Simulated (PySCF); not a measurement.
**CH₃FOSi: core binding energies at several levels of theory**

How much do the core binding energies of CH₃FOSi (`O=C[SiH2]F`) depend on the level of theory, and what does each level cost?

The runs use PySCF 2.14.0, with density-fitted response routines of our own; the level of theory stands in each step. All values are computed, except where a source is named. Atoms count from 0, in the outputs and in this text.

## (1) Starting geometry

7 atoms, charge 0, multiplicity 1; geometry from: GFN2-xTB. The atoms were then displaced at random by about 0.01 Å, so the start is not that level's minimum.

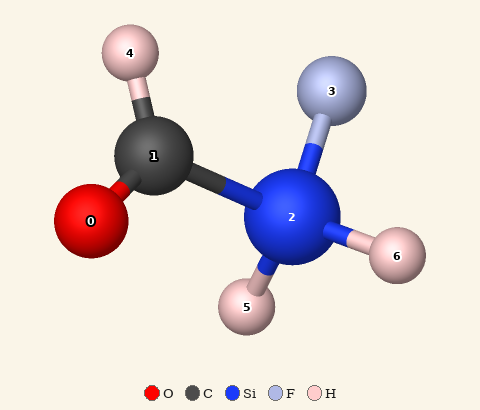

As it starts; oxygen red, carbon dark grey, silicon blue, fluorine light blue, hydrogen pink, atoms numbered; sticks join atoms by distance.

## (2) Relaxing the molecule at PBE0-D3(BJ)/def2-SVP

The job: settings as JSON, then the geometry in Å.

```
{"job": {"xc": "PBE0", "basis": "def2-SVP", "d3": "d3bj", "grid": 1, "shake": 0.01, "kind": "geom"}, "charge": 0, "multiplicity": 1}
O      1.949650    -0.843140    -0.209700
C      1.114400     0.068370    -0.172500
Si    -0.780750    -0.167670     0.110660
F     -1.297380     1.342640     0.068620
H      1.462950     1.116650    -0.316400
H     -1.039940    -0.665870     1.449000
H     -1.374990    -0.880080    -0.979610
```

The run is started by

```console
> OMP_NUM_THREADS=1 python probes_run.py task.json out
```

The driver reads the jobs from task.json and runs them one after another.

Standard output:

```text
step   0  E = -503.88373205  max force = 0.040717
step   1  E = -503.88925222  max force = 0.009053
step   2  E = -503.88928986  max force = 0.005987
step   3  E = -503.88952153  max force = 0.001562
step   4  E = -503.88957679  max force = 0.000596
step   5  E = -503.88958769  max force = 0.000607
step   6  E = -503.88959718  max force = 0.000307
optimisation converged
```

Wall time 11 s (1 thread of Arm Neoverse V1, shared host); peak memory 0.32 GiB.

Along the way:

```tsv
step	energy from step 0 (eV)	largest force component (eV/Å)
0	0.0000	2.0938
1	-0.1502	0.4655
2	-0.1512	0.3079
3	-0.1575	0.0803
4	-0.1590	0.0306
5	-0.1593	0.0312
6	-0.1596	0.0158
```

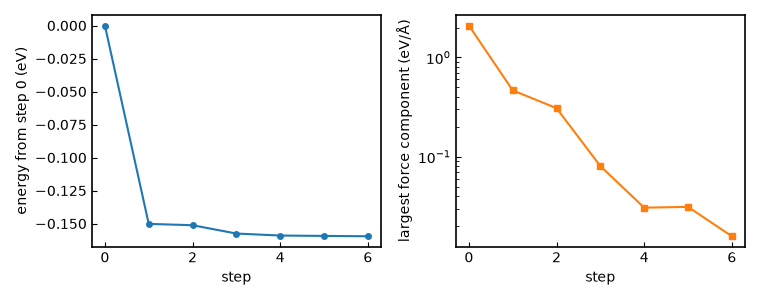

Energy and force, step by step.

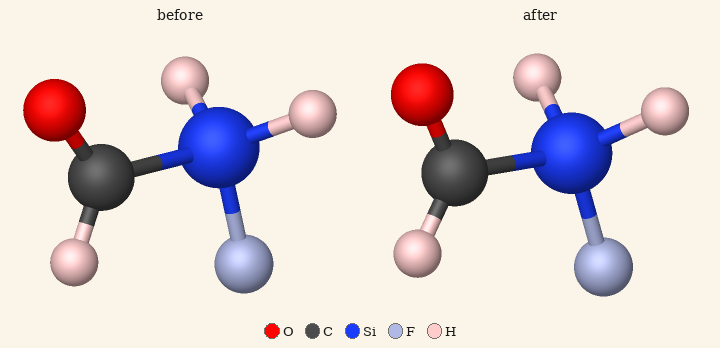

The geometry before (left) and after (right).

Close pairs (by a distance rule), those that changed most:

```tsv
bond	before (Å)	after (Å)	change (Å)
Si2–H6	1.432	1.487	+0.055
Si2–H5	1.451	1.487	+0.036
O0–C1	1.237	1.207	-0.030
Si2–F3	1.597	1.626	+0.029
C1–H4	1.114	1.125	+0.011
C1–Si2	1.931	1.920	-0.010
```

The final coordinates are the input of the step that follows.

```tsv
at the end point	value
point group (found at 0.08 Å tolerance)	Cs
rotational constants (GHz, main isotopes)	20.677, 3.109, 2.793
dipole moment (D)	0.73
```

## (3) X-ray photoelectron lines: SCAN, X2C

The job: settings as JSON, then the geometry in Å.

```
{"job": {"kind": "xps"}, "charge": 0, "multiplicity": 1}
O      1.759133    -0.980617    -0.158308
C      1.139680     0.055522    -0.166402
Si    -0.759079    -0.051576     0.100883
F     -1.411034     1.437374     0.053142
H      1.664636     1.038081    -0.324838
H     -1.014050    -0.654177     1.436251
H     -1.345187    -0.873877    -0.990555
```

With the program's defaults for keys left out, this is: delta-SCF UKS SCAN, pcX-2 on the ionised atom, pcseg-1 elsewhere, spin-free X2C.

Standard output:

```text
ground state, core basis on atom 0 (O), 106 functions
  cycle   1  E = -504.97135076  |g| = 8.93e-01
  cycle   2  E = -503.99448475  |g| = 2.31e+00
  cycle   3  E = -505.09843025  |g| = 2.93e-01
  cycle   4  E = -505.11031579  |g| = 1.62e-01
  cycle   5  E = -505.11463375  |g| = 1.58e-02
  cycle   6  E = -505.11466253  |g| = 9.60e-03
  cycle   7  E = -505.11468348  |g| = 2.19e-03
  cycle   8  E = -505.11468675  |g| = 1.77e-04
  E(ground) = -505.14292549 Eh
hole in O 1s of atom 0
  cycle   1  E = -484.48131269  |g| = 2.22e+00
  cycle   2  E = -483.05741541  |g| = 2.45e+00
  cycle   3  E = -484.93539066  |g| = 8.65e-01
  cycle   4  E = -485.23934446  |g| = 4.66e-01
  cycle   5  E = -485.29541306  |g| = 1.64e-01
  cycle   6  E = -485.30542799  |g| = 7.54e-02
  cycle   7  E = -485.30867078  |g| = 1.18e-02
  cycle   8  E = -485.30872971  |g| = 1.95e-03
  cycle   9  E = -485.30873232  |g| = 7.99e-04
  cycle  10  E = -485.30873298  |g| = 2.59e-04
  E(ion) = -485.33846371 Eh   <S^2> = 0.7695   hole on atom = 1.000   binding energy = 538.907 eV
ground state, core basis on atom 1 (C), 106 functions
  cycle   1  E = -505.09060617  |g| = 7.94e-02
  cycle   2  E = -505.08682538  |g| = 1.49e-01
  cycle   3  E = -505.09099718  |g| = 3.38e-02
  cycle   4  E = -505.09121785  |g| = 7.12e-03
  cycle   5  E = -505.09122726  |g| = 7.49e-04
  cycle   6  E = -505.09122929  |g| = 2.61e-04
  E(ground) = -505.12119967 Eh
hole in C 1s of atom 1
  cycle   1  E = -493.74374587  |g| = 1.49e+00
  cycle   2  E = -491.47489170  |g| = 2.30e+00
  cycle   3  E = -493.75036957  |g| = 1.07e+00
  cycle   4  E = -494.11907870  |g| = 6.60e-01
  cycle   5  E = -494.25796763  |g| = 3.08e-01
  cycle   6  E = -494.28070638  |g| = 1.54e-01
  cycle   7  E = -494.29511808  |g| = 2.57e-02
  cycle   8  E = -494.29594447  |g| = 1.23e-02
  cycle   9  E = -494.29635839  |g| = 1.02e-02
  cycle  10  E = -494.29691178  |g| = 5.29e-03
  cycle  11  E = -494.29696647  |g| = 3.04e-03
  cycle  12  E = -494.29701413  |g| = 2.17e-03
  cycle  13  E = -494.29703476  |g| = 1.54e-03
  cycle  14  E = -494.29705710  |g| = 1.04e-03
  cycle  15  E = -494.29705724  |g| = 5.79e-04
  cycle  16  E = -494.29705777  |g| = 6.83e-04
  cycle  17  E = -494.29705819  |g| = 1.99e-04
  E(ion) = -494.32551963 Eh   <S^2> = 0.8944   hole on atom = 1.000   binding energy = 293.765 eV
ground state, core basis on atom 2 (Si), 117 functions
  cycle   1  E = -505.18772857  |g| = 2.89e-01
  cycle   2  E = -505.18755219  |g| = 5.76e-02
  cycle   3  E = -505.18553748  |g| = 1.11e-01
  cycle   4  E = -505.18794677  |g| = 2.30e-02
  cycle   5  E = -505.18803685  |g| = 1.62e-03
  cycle   6  E = -505.18803725  |g| = 5.53e-04
  cycle   7  E = -505.18803904  |g| = 1.91e-04
  E(ground) = -505.17669576 Eh
hole in Si 1s of atom 2
  cycle   1  E = -436.20745202  |g| = 4.35e+00
  cycle   2  E = -435.85283733  |g| = 2.37e+00
  cycle   3  E = -436.16065170  |g| = 1.51e+00
  cycle   4  E = -437.12499389  |g| = 5.70e-01
  cycle   5  E = -437.21427491  |g| = 2.89e-01
  cycle   6  E = -437.24890556  |g| = 9.09e-02
  cycle   7  E = -437.25150545  |g| = 3.91e-02
  cycle   8  E = -437.25202111  |g| = 1.06e-02
  cycle   9  E = -437.25207799  |g| = 1.59e-03
  cycle  10  E = -437.25207870  |g| = 2.88e-04
  E(ion) = -437.24944546 Eh   <S^2> = 0.7525   hole on atom = 1.000   binding energy = 1848.395 eV
hole in Si 2p of atom 2
  cycle   1  E = -500.86779712  |g| = 1.23e+00
  cycle   2  E = -500.50292573  |g| = 1.33e+00
  cycle   3  E = -500.89450451  |g| = 8.13e-01
  cycle   4  E = -501.16215720  |g| = 1.89e-01
  cycle   5  E = -501.17302440  |g| = 9.98e-02
  cycle   6  E = -501.17691301  |g| = 3.76e-02
  cycle   7  E = -501.17741960  |g| = 1.17e-02
  cycle   8  E = -501.17747173  |g| = 3.18e-03
  cycle   9  E = -501.17747654  |g| = 6.22e-04
  cycle  10  E = -501.17747605  |g| = 1.34e-04
  E(ion) = -501.17743245 Eh   <S^2> = 0.7515   hole on atom = 1.002   binding energy = 108.825 eV
  2p3/2 = 108.555 eV   2p1/2 = 109.182 eV
ground state, core basis on atom 3 (F), 106 functions
  cycle   1  E = -505.13066793  |g| = 1.22e-01
  cycle   2  E = -505.13023336  |g| = 7.56e-02
  cycle   3  E = -505.13037280  |g| = 7.03e-02
  cycle   4  E = -505.13102000  |g| = 1.46e-02
  cycle   5  E = -505.13105881  |g| = 5.20e-03
  cycle   6  E = -505.13106523  |g| = 2.58e-04
  E(ground) = -505.16503841 Eh
hole in F 1s of atom 3
  cycle   1  E = -478.77444457  |g| = 2.58e+00
  cycle   2  E = -478.12595391  |g| = 2.36e+00
  cycle   3  E = -479.13199489  |g| = 1.08e+00
  cycle   4  E = -479.45418358  |g| = 7.20e-01
  cycle   5  E = -479.64824679  |g| = 1.89e-01
  cycle   6  E = -479.66313737  |g| = 6.29e-02
  cycle   7  E = -479.66549596  |g| = 5.24e-03
  cycle   8  E = -479.66551218  |g| = 1.80e-03
  cycle   9  E = -479.66551395  |g| = 4.56e-04
  E(ion) = -479.70676996 Eh   <S^2> = 0.7570   hole on atom = 1.000   binding energy = 692.755 eV
```

Run time: 13 s. Hardware: 1 thread of Arm Neoverse V1, shared host; peak memory 0.37 GiB.

Binding energies by hole, beside the orbital energy of the ground state; the difference holds orbital relaxation and, for a density functional, its self-interaction error:

```tsv
hole	stands for	environment	ΔSCF (eV; 2p as the shell's mean)	−ε (eV)	⟨S²⟩
O1s on O0	O0	carbonyl oxygen	538.91	517.5	0.769
C1s on C1	C1	carbonyl carbon	293.77 (doubtful)	276.4	0.894
Si1s on Si2	Si2	silicon bonded to C, F, 2 H	1848.39	1794.9	0.753
Si2p on Si2	Si2	silicon bonded to C, F, 2 H	108.76	97.6	0.751
F1s on F3	F3	fluorine bonded to Si	692.75	666.8	0.757
```

Doubtful: the ion did not converge, its hole moved, or its ⟨S²⟩ is well above 0.75.

With the spin-orbit splitting: Si2 2p3/2 108.55, 2p1/2 109.18 eV. The table gives each 2p level as the mean over the whole 2p shell (two parts 2p3/2, one part 2p1/2), which differs a little from the single hole in the log.

## (4) X-ray photoelectron lines: B3LYP, X2C

The job, as its differences from that of step 3:

```diff
@@ -1,2 +1,2 @@
-{"job": {"kind": "xps"}, "charge": 0, "multiplicity": 1}
+{"job": {"kind": "xps", "xc": "B3LYP"}, "charge": 0, "multiplicity": 1}
 O      1.759133    -0.980617    -0.158308
```

With the program's defaults for keys left out, this is: delta-SCF UKS B3LYP, pcX-2 on the ionised atom, pcseg-1 elsewhere, spin-free X2C.

Standard output:

```text
ground state, core basis on atom 0 (O), 106 functions
  cycle   1  E = -505.05514945  |g| = 9.22e-01
  cycle   2  E = -504.33962571  |g| = 2.10e+00
  cycle   3  E = -505.20561377  |g| = 1.99e-01
  cycle   4  E = -505.21033326  |g| = 1.30e-01
  cycle   5  E = -505.21304216  |g| = 1.42e-02
  cycle   6  E = -505.21307971  |g| = 4.96e-03
  cycle   7  E = -505.21308559  |g| = 1.23e-03
  cycle   8  E = -505.21308673  |g| = 1.41e-04
  E(ground) = -505.21230126 Eh
hole in O 1s of atom 0
  cycle   1  E = -484.59162218  |g| = 2.23e+00
  cycle   2  E = -483.62154869  |g| = 2.35e+00
  cycle   3  E = -485.24736861  |g| = 5.59e-01
  cycle   4  E = -485.34850951  |g| = 3.86e-01
  cycle   5  E = -485.41051008  |g| = 8.83e-02
  cycle   6  E = -485.41275866  |g| = 3.25e-02
  cycle   7  E = -485.41318847  |g| = 6.41e-03
  cycle   8  E = -485.41320858  |g| = 1.26e-03
  cycle   9  E = -485.41320985  |g| = 3.28e-04
  E(ion) = -485.41250475 Eh   <S^2> = 0.7602   hole on atom = 1.000   binding energy = 538.780 eV
ground state, core basis on atom 1 (C), 106 functions
  cycle   1  E = -505.18934068  |g| = 6.45e-02
  cycle   2  E = -505.18736541  |g| = 1.14e-01
  cycle   3  E = -505.18976203  |g| = 1.74e-02
  cycle   4  E = -505.18981743  |g| = 4.06e-03
  cycle   5  E = -505.18982260  |g| = 5.81e-04
  cycle   6  E = -505.18982161  |g| = 1.53e-04
  E(ground) = -505.18896877 Eh
hole in C 1s of atom 1
  cycle   1  E = -493.84606687  |g| = 1.50e+00
  cycle   2  E = -491.81814521  |g| = 2.20e+00
  cycle   3  E = -494.02984346  |g| = 8.56e-01
  cycle   4  E = -494.26017542  |g| = 5.72e-01
  cycle   5  E = -494.37530810  |g| = 1.84e-01
  cycle   6  E = -494.38568001  |g| = 8.38e-02
  cycle   7  E = -494.38844773  |g| = 1.27e-02
  cycle   8  E = -494.38858518  |g| = 4.75e-03
  cycle   9  E = -494.38864601  |g| = 3.12e-03
  cycle  10  E = -494.38870669  |g| = 1.25e-03
  cycle  11  E = -494.38871452  |g| = 2.98e-04
  E(ion) = -494.38786688 Eh   <S^2> = 0.7884   hole on atom = 1.000   binding energy = 293.913 eV
ground state, core basis on atom 2 (Si), 117 functions
  cycle   1  E = -505.25891337  |g| = 1.68e-01
  cycle   2  E = -505.25904372  |g| = 4.59e-02
  cycle   3  E = -505.25903140  |g| = 3.78e-02
  cycle   4  E = -505.25920431  |g| = 2.10e-02
  cycle   5  E = -505.25928825  |g| = 1.66e-03
  cycle   6  E = -505.25928798  |g| = 2.64e-04
  E(ground) = -505.25882008 Eh
hole in Si 1s of atom 2
  cycle   1  E = -436.31814922  |g| = 4.39e+00
  cycle   2  E = -436.54445587  |g| = 2.09e+00
  cycle   3  E = -436.92118688  |g| = 1.05e+00
  cycle   4  E = -437.25234981  |g| = 5.79e-01
  cycle   5  E = -437.36563726  |g| = 1.85e-01
  cycle   6  E = -437.37784004  |g| = 7.03e-02
  cycle   7  E = -437.37946718  |g| = 1.40e-02
  cycle   8  E = -437.37955782  |g| = 3.53e-03
  cycle   9  E = -437.37956516  |g| = 3.90e-04
  E(ion) = -437.37907786 Eh   <S^2> = 0.7518   hole on atom = 1.000   binding energy = 1847.102 eV
hole in Si 2p of atom 2
  cycle   1  E = -500.94836003  |g| = 1.22e+00
  cycle   2  E = -500.89037966  |g| = 1.07e+00
  cycle   3  E = -501.15222976  |g| = 5.26e-01
  cycle   4  E = -501.25239682  |g| = 1.43e-01
  cycle   5  E = -501.25868527  |g| = 6.85e-02
  cycle   6  E = -501.26028392  |g| = 2.04e-02
  cycle   7  E = -501.26045110  |g| = 3.75e-03
  cycle   8  E = -501.26045791  |g| = 5.99e-04
  cycle   9  E = -501.26045825  |g| = 1.41e-04
  E(ion) = -501.25997170 Eh   <S^2> = 0.7517   hole on atom = 1.002   binding energy = 108.814 eV
  2p3/2 = 108.546 eV   2p1/2 = 109.169 eV
ground state, core basis on atom 3 (F), 106 functions
  cycle   1  E = -505.23674063  |g| = 8.39e-02
  cycle   2  E = -505.23661400  |g| = 4.68e-02
  cycle   3  E = -505.23670351  |g| = 4.09e-02
  cycle   4  E = -505.23693541  |g| = 7.11e-03
  cycle   5  E = -505.23694374  |g| = 2.66e-03
  cycle   6  E = -505.23694546  |g| = 1.27e-04
  E(ground) = -505.23707950 Eh
hole in F 1s of atom 3
  cycle   1  E = -478.89077978  |g| = 2.60e+00
  cycle   2  E = -478.75684775  |g| = 2.17e+00
  cycle   3  E = -479.62262869  |g| = 6.42e-01
  cycle   4  E = -479.58032363  |g| = 7.15e-01
  cycle   5  E = -479.78585957  |g| = 7.30e-02
  cycle   6  E = -479.78777027  |g| = 3.49e-02
  cycle   7  E = -479.78843257  |g| = 3.40e-03
  cycle   8  E = -479.78843924  |g| = 4.64e-04
  E(ion) = -479.78918528 Eh   <S^2> = 0.7546   hole on atom = 1.000   binding energy = 692.472 eV
```

Wall time 13 s (1 thread of Arm Neoverse V1, shared host); peak memory 0.41 GiB.

The holes in one table. −ε is the ground-state orbital energy:

```tsv
hole	stands for	environment	ΔSCF (eV; 2p as the shell's mean)	−ε (eV)	⟨S²⟩
O1s on O0	O0	carbonyl oxygen	538.78	521.7	0.760
C1s on C1	C1	carbonyl carbon	293.91	279.8	0.788
Si1s on Si2	Si2	silicon bonded to C, F, 2 H	1847.10	1804.3	0.752
Si2p on Si2	Si2	silicon bonded to C, F, 2 H	108.75	100.2	0.752
F1s on F3	F3	fluorine bonded to Si	692.47	672.2	0.755
```

With the spin-orbit splitting: Si2 2p3/2 108.55, 2p1/2 109.17 eV. The table gives each 2p level as the mean over the whole 2p shell (two parts 2p3/2, one part 2p1/2), which differs a little from the single hole in the log.

## (5) X-ray photoelectron lines: PBE0, X2C

The job, as its differences from that of step 4:

```diff
@@ -1,2 +1,2 @@
-{"job": {"kind": "xps", "xc": "B3LYP"}, "charge": 0, "multiplicity": 1}
+{"job": {"kind": "xps", "xc": "PBE0"}, "charge": 0, "multiplicity": 1}
 O      1.759133    -0.980617    -0.158308
```

Level: delta-SCF UKS PBE0, pcX-2 on the ionised atom, pcseg-1 elsewhere, spin-free X2C.

Standard output:

```text
ground state, core basis on atom 0 (O), 106 functions
  cycle   1  E = -504.69427510  |g| = 8.61e-01
  cycle   2  E = -504.17090677  |g| = 1.85e+00
  cycle   3  E = -504.83094685  |g| = 1.61e-01
  cycle   4  E = -504.83418360  |g| = 9.93e-02
  cycle   5  E = -504.83577157  |g| = 1.09e-02
  cycle   6  E = -504.83579511  |g| = 3.58e-03
  cycle   7  E = -504.83579750  |g| = 1.04e-03
  cycle   8  E = -504.83579772  |g| = 1.06e-04
  E(ground) = -504.83519690 Eh
hole in O 1s of atom 0
  cycle   1  E = -484.23070445  |g| = 2.23e+00
  cycle   2  E = -483.55081655  |g| = 2.21e+00
  cycle   3  E = -484.94567680  |g| = 4.58e-01
  cycle   4  E = -485.01270763  |g| = 2.96e-01
  cycle   5  E = -485.05308723  |g| = 7.24e-02
  cycle   6  E = -485.05476527  |g| = 2.10e-02
  cycle   7  E = -485.05494816  |g| = 5.66e-03
  cycle   8  E = -485.05496484  |g| = 1.14e-03
  cycle   9  E = -485.05496612  |g| = 4.00e-04
  E(ion) = -485.05444421 Eh   <S^2> = 0.7621   hole on atom = 1.000   binding energy = 538.262 eV
ground state, core basis on atom 1 (C), 106 functions
  cycle   1  E = -504.81200180  |g| = 8.17e-02
  cycle   2  E = -504.80977982  |g| = 1.23e-01
  cycle   3  E = -504.81252446  |g| = 2.53e-02
  cycle   4  E = -504.81264584  |g| = 1.95e-03
  cycle   5  E = -504.81264533  |g| = 4.63e-04
  E(ground) = -504.81200847 Eh
hole in C 1s of atom 1
  cycle   1  E = -493.48910483  |g| = 1.50e+00
  cycle   2  E = -491.65481653  |g| = 2.09e+00
  cycle   3  E = -493.70860537  |g| = 8.03e-01
  cycle   4  E = -493.92445815  |g| = 5.19e-01
  cycle   5  E = -494.02079805  |g| = 1.64e-01
  cycle   6  E = -494.02990246  |g| = 6.75e-02
  cycle   7  E = -494.03169425  |g| = 1.33e-02
  cycle   8  E = -494.03190069  |g| = 6.19e-03
  cycle   9  E = -494.03203439  |g| = 4.40e-03
  cycle  10  E = -494.03218769  |g| = 1.50e-03
  cycle  11  E = -494.03219761  |g| = 3.83e-04
  E(ion) = -494.03154880 Eh   <S^2> = 0.8147   hole on atom = 1.000   binding energy = 293.351 eV
ground state, core basis on atom 2 (Si), 117 functions
  cycle   1  E = -504.88100259  |g| = 2.11e-01
  cycle   2  E = -504.88111542  |g| = 3.67e-02
  cycle   3  E = -504.88107747  |g| = 3.48e-02
  cycle   4  E = -504.88126177  |g| = 1.54e-02
  cycle   5  E = -504.88130710  |g| = 1.30e-03
  cycle   6  E = -504.88130710  |g| = 1.46e-04
  E(ground) = -504.88090364 Eh
hole in Si 1s of atom 2
  cycle   1  E = -435.97200865  |g| = 4.38e+00
  cycle   2  E = -436.35151739  |g| = 1.93e+00
  cycle   3  E = -436.69971763  |g| = 9.01e-01
  cycle   4  E = -436.94044966  |g| = 4.96e-01
  cycle   5  E = -437.02468918  |g| = 1.48e-01
  cycle   6  E = -437.03260801  |g| = 5.02e-02
  cycle   7  E = -437.03345255  |g| = 9.80e-03
  cycle   8  E = -437.03349728  |g| = 2.32e-03
  cycle   9  E = -437.03350182  |g| = 3.22e-04
  E(ion) = -437.03308612 Eh   <S^2> = 0.7519   hole on atom = 1.000   binding energy = 1846.233 eV
hole in Si 2p of atom 2
  cycle   1  E = -500.58397625  |g| = 1.22e+00
  cycle   2  E = -500.59617951  |g| = 9.72e-01
  cycle   3  E = -500.81470979  |g| = 4.56e-01
  cycle   4  E = -500.88936791  |g| = 1.23e-01
  cycle   5  E = -500.89407331  |g| = 5.76e-02
  cycle   6  E = -500.89521997  |g| = 1.57e-02
  cycle   7  E = -500.89532044  |g| = 2.72e-03
  cycle   8  E = -500.89532369  |g| = 5.37e-04
  cycle   9  E = -500.89532415  |g| = 1.45e-04
  E(ion) = -500.89490423 Eh   <S^2> = 0.7521   hole on atom = 1.002   binding energy = 108.465 eV
  2p3/2 = 108.198 eV   2p1/2 = 108.818 eV
ground state, core basis on atom 3 (F), 106 functions
  cycle   1  E = -504.85944217  |g| = 1.10e-01
  cycle   2  E = -504.85936082  |g| = 4.15e-02
  cycle   3  E = -504.85931944  |g| = 4.56e-02
  cycle   4  E = -504.85961154  |g| = 4.61e-03
  cycle   5  E = -504.85961413  |g| = 1.88e-03
  cycle   6  E = -504.85961511  |g| = 1.01e-04
  E(ground) = -504.85988541 Eh
hole in F 1s of atom 3
  cycle   1  E = -478.53276325  |g| = 2.60e+00
  cycle   2  E = -478.56873924  |g| = 2.03e+00
  cycle   3  E = -479.33499124  |g| = 5.06e-01
  cycle   4  E = -479.28845412  |g| = 5.99e-01
  cycle   5  E = -479.43310245  |g| = 5.15e-02
  cycle   6  E = -479.43412353  |g| = 2.16e-02
  cycle   7  E = -479.43438029  |g| = 2.02e-03
  cycle   8  E = -479.43438306  |g| = 3.92e-04
  E(ion) = -479.43518918 Eh   <S^2> = 0.7552   hole on atom = 1.000   binding energy = 691.841 eV
```

It took 13 s on 1 thread of Arm Neoverse V1, shared host; peak memory 0.41 GiB.

The holes in one table. −ε is the ground-state orbital energy:

```tsv
hole	stands for	environment	ΔSCF (eV; 2p as the shell's mean)	−ε (eV)	⟨S²⟩
O1s on O0	O0	carbonyl oxygen	538.26	523.9	0.762
C1s on C1	C1	carbonyl carbon	293.35	281.1	0.815
Si1s on Si2	Si2	silicon bonded to C, F, 2 H	1846.23	1808.1	0.752
Si2p on Si2	Si2	silicon bonded to C, F, 2 H	108.40	100.9	0.752
F1s on F3	F3	fluorine bonded to Si	691.84	674.6	0.755
```

With the spin-orbit splitting: Si2 2p3/2 108.20, 2p1/2 108.82 eV. The table gives each 2p level as the mean over the whole 2p shell (two parts 2p3/2, one part 2p1/2), which differs a little from the single hole in the log.

[end of part 1 of 3]
